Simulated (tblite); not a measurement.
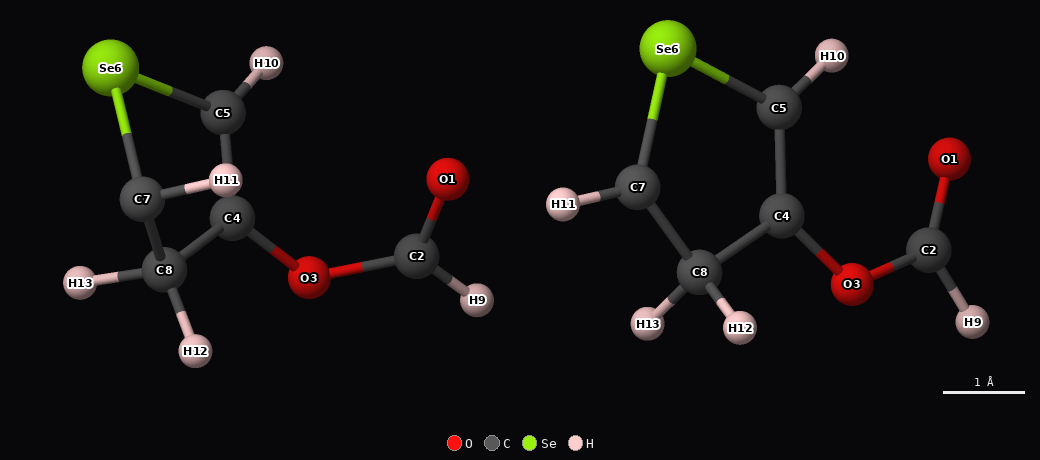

Two geometries of C$_{5}$H$_{5}$O$_{2}$Se (multiplicity 2), drawn at one scale. One is the start of a relaxation, the other its converged end. A ball-and-stick model, seen at a tilt.

Theory: GFN2-xTB geometry optimisation, gas phase (tblite 0.8.0). 

Which one is relaxed?

The right one is the relaxed one. The largest move after the best rigid fit is that of H11, 2.29 Å. By element the largest moves are H 2.29 Å, O 1.55 Å, C 0.62 Å, Se 0.56 Å. Among the contacts that change: Se6–C7 1.991 → 1.845 Å, O1–C2 1.289 → 1.195 Å, C5–Se6 1.958 → 1.875 Å, C7–H11 1.129 → 1.074 Å. Among the angles between lasting bonds that change: Se6–C7–C8 94.0° → 113.6°, Se6–C7–H11 101.8° → 120.3°, C8–C7–H11 103.9° → 122.1°. Groups turn about O3–C4 by about 60°. After 113 geometry steps the energy has fallen by 2.131 eV.

Run time: the GFN2-xTB geometry optimisation behind this (13 atoms in its input) took 0.58 s on one thread of Arm Neoverse V2, with a peak memory of 0.18 GiB. The host was shared, so the time is rough.
